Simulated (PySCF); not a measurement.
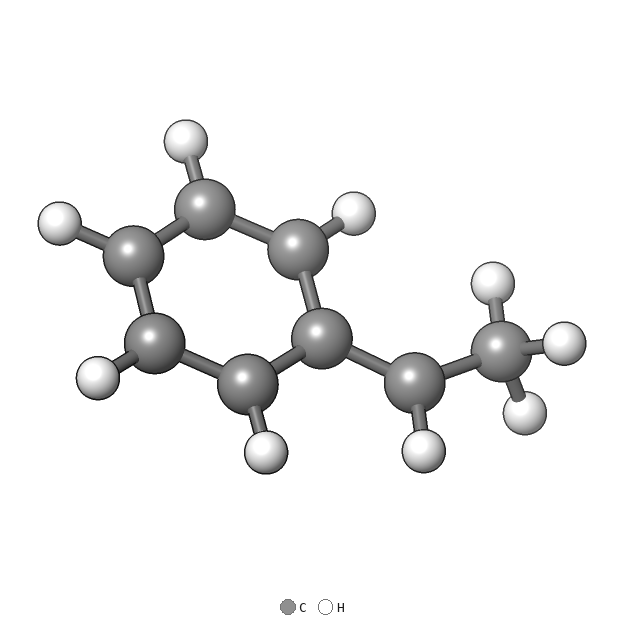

The picture shows a molecular structure as a ball-and-stick model.

State: charge +1, singlet.

What does the picture show?

Formula C8H9(+). Its SMILES string is `C[CH+]c1ccccc1`. Independent rings (smallest set): 1 of 6 members, 1 of them aromatic. This geometry has Cs symmetry. Coordination: 1 C tetrahedral; 7 C trigonal planar.

The parts below concern this one geometry. Atoms keep their numbers from picture to picture. Computed geometry: PBE0-D3(BJ)/def2-SVP optimisation. No frequency run is at hand to confirm it as a minimum.

**NMR shielding**

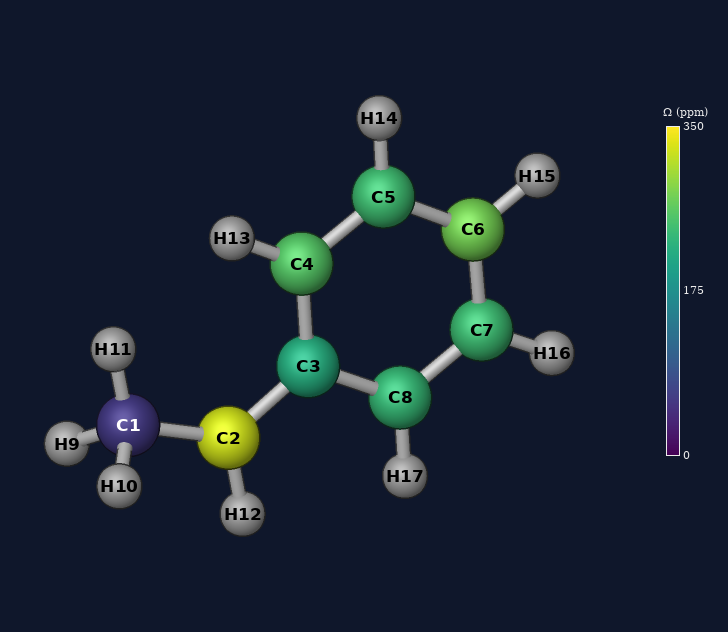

The C atoms are coloured by the span of their shielding tensor. No frequency run is at hand to confirm it as a minimum. Level of theory: GIAO PBE0/pcSseg-1 NMR shielding, non-relativistic, gas phase (PySCF 2.14.0). Principal shieldings σ11 ≤ σ22 ≤ σ33, span Ω = σ33 − σ11, skew κ = 3(σiso − σ22)/Ω.

> Which C atom has the most anisotropic shielding?

C2, with a span of 325 ppm.

Give the shielding tensors of the C atoms.

| atom | σ11 | σ22 | σ33 | σiso | Ω | κ |
| --- | --- | --- | --- | --- | --- | --- |
| C1 | 116.3 | 166.0 | 176.4 | 152.9 | 60.1 | −0.65 |
| C2 | −184.7 | −108.1 | 140.5 | −50.8 | 325.2 | 0.53 |
| C3 | −40.5 | −12.5 | 179.5 | 42.2 | 220.0 | 0.75 |
| C4 | −79.5 | 7.5 | 178.0 | 35.4 | 257.5 | 0.32 |
| C5 | −65.4 | 20.3 | 177.3 | 44.1 | 242.8 | 0.29 |
| C6 | −102.7 | −30.5 | 173.8 | 13.5 | 276.5 | 0.48 |
| C7 | −64.4 | 21.0 | 176.3 | 44.3 | 240.7 | 0.29 |
| C8 | −78.8 | −7.2 | 156.6 | 23.5 | 235.4 | 0.39 |

Shieldings and span in ppm.

**Electronic properties**

No frequency run is at hand to confirm it as a minimum. Level of theory: CAM-B3LYP/def2-SVPD, gas phase (PySCF 2.14.0). Excitations: vertical, linear response.

> What is the mean static polarisability?

95.1 bohr³.

> What is the lowest vertical singlet excitation?

3.46 eV.

> Estimate the brightest of the 10 lowest singlets.

4.58 eV.

> Estimate the HOMO energy (Kohn–Sham orbital).

−13.69 eV.

**Core levels**

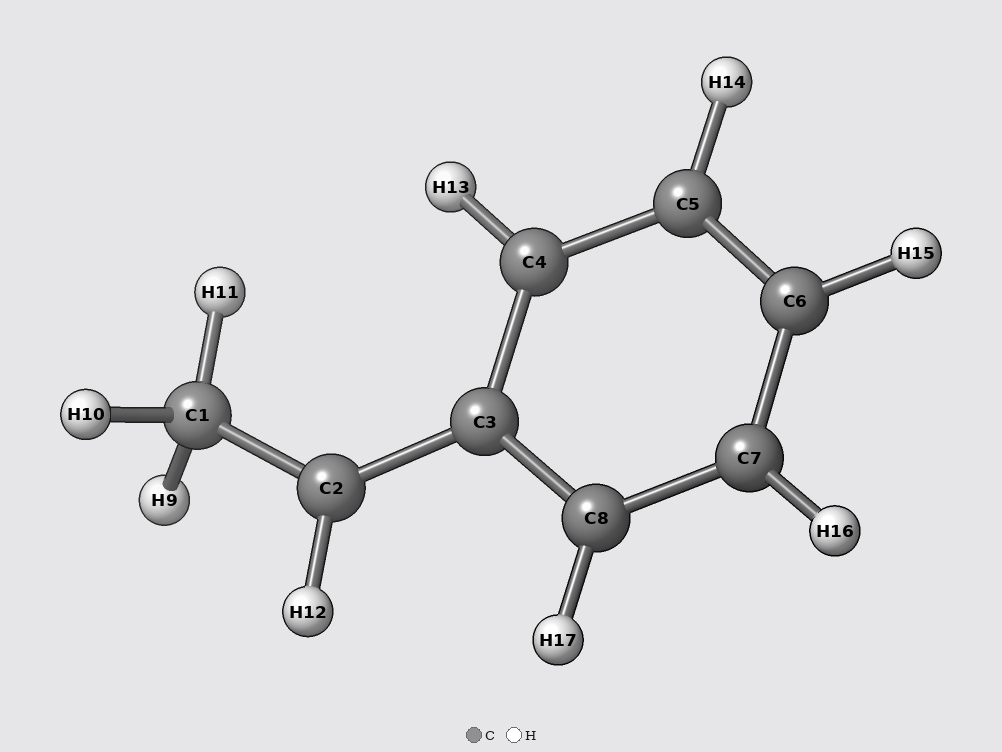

No frequency run is at hand to confirm it as a minimum. Method: delta-SCF UKS SCAN, pcX-2 on the ionised atom, pcseg-1 elsewhere, spin-free X2C (PySCF 2.14.0).

Give the core-electron binding energies (to vacuum) of C1 1s, C2 1s, C3 1s, C4 1s, C5 1s, C6 1s.

```
atom  level  binding energy (eV)
  C1     1s                295.7
  C2     1s                296.5
  C3     1s                296.1
  C4     1s                295.5
  C5     1s                295.2
  C6     1s                295.5
```

**Bond orders**

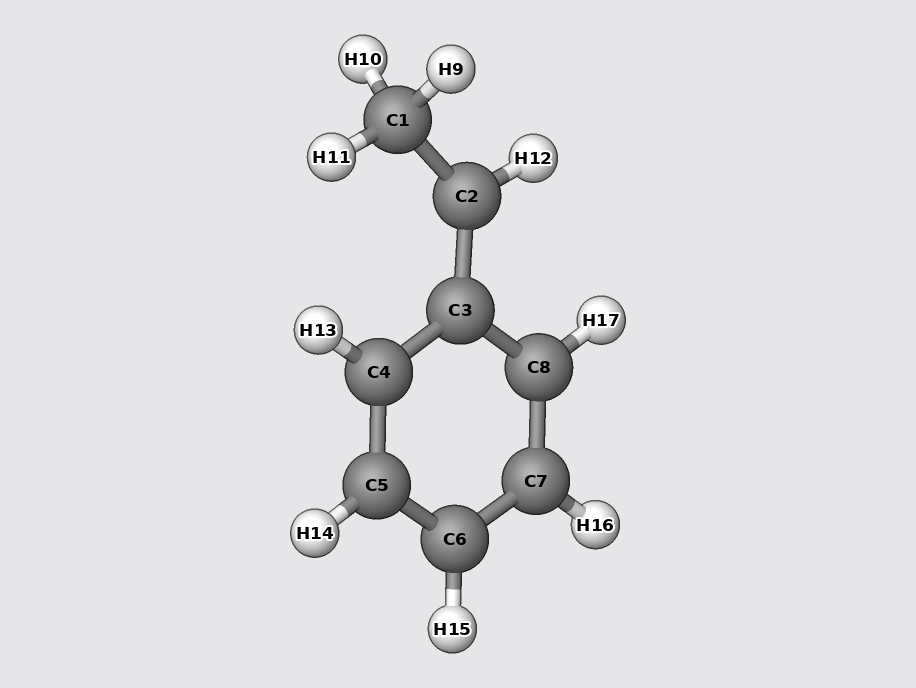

Every bond is drawn as one stick. No frequency run is at hand to confirm it as a minimum. Level of theory: PBE0/pcSseg-1 (PySCF 2.14.0).

List the Mayer bond orders of C1–C2, C2–C3, C3–C4, C3–C8, C4–C5, C5–C6, C6–C7, C7–C8 (bonds between heavy atoms, one of each equivalent set).

| bond | Mayer order | length (Å) |
| --- | --- | --- |
| C1–C2 | 1.16 | 1.457 |
| C2–C3 | 1.41 | 1.391 |
| C3–C4 | 1.20 | 1.431 |
| C3–C8 | 1.19 | 1.431 |
| C4–C5 | 1.54 | 1.377 |
| C5–C6 | 1.35 | 1.406 |
| C6–C7 | 1.37 | 1.403 |
| C7–C8 | 1.51 | 1.379 |

Run times: 4 timed runs behind this (inputs of 17 atoms) took 20 s to 3.2 min of wall time each, on one thread (processor not recorded). For example: PBE0/pcSseg-1 NMR shielding, 20 s; PBE0-D3(BJ)/def2-SVP geometry optimisation, 65 s; TDDFT CAM-B3LYP/def2-SVPD, 3.2 min. Each time covers all that its run computed.
